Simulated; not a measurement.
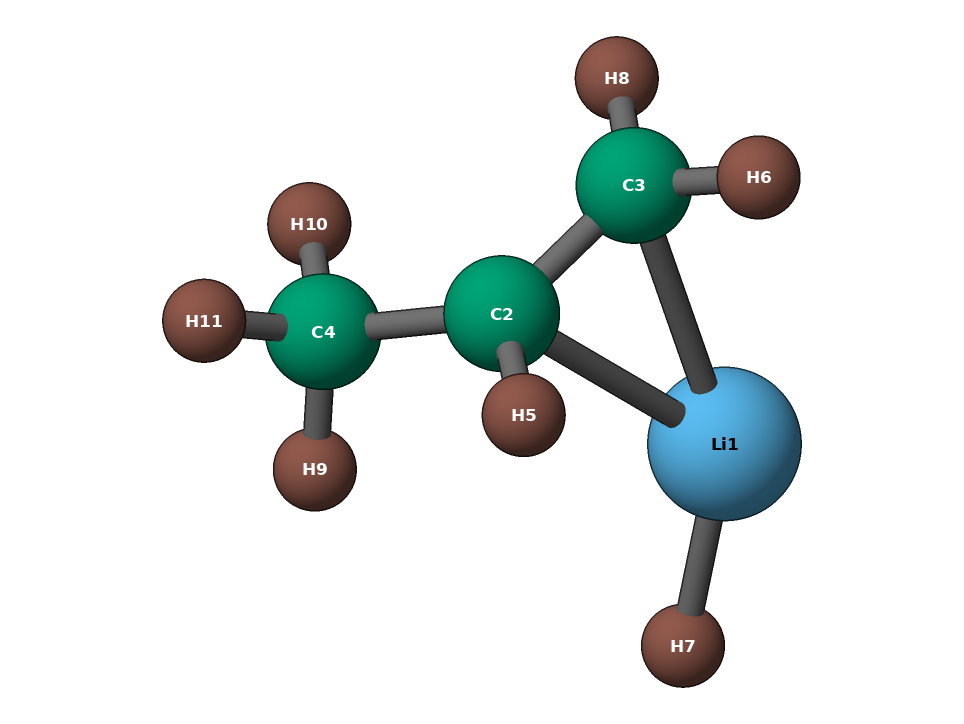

The questions are on Mulliken charges. The geometry was computed by an optimisation with PBE0-D4/def2-TZVP. No frequency run is at hand to confirm it as a minimum. Level of theory: RKS PBE0-D4/def2-TZVP.

Give the Mulliken charges atom by atom.

```
atom  value (e)
 Li1       0.32
  C2      −0.16
  C3      −0.45
  C4      −0.32
  H5       0.16
  H6       0.18
  H7      −0.35
  H8       0.17
  H9       0.19
 H10       0.12
 H11       0.14
```

Mulliken values depend strongly on the basis set and can even reverse the polarity of a bond.

The PBE0-D4/def2-TZVP run behind this (11 atoms in its input) needed 24 s of wall time on 2 threads of Arm Neoverse V1. The host was shared, and the program was a development build.
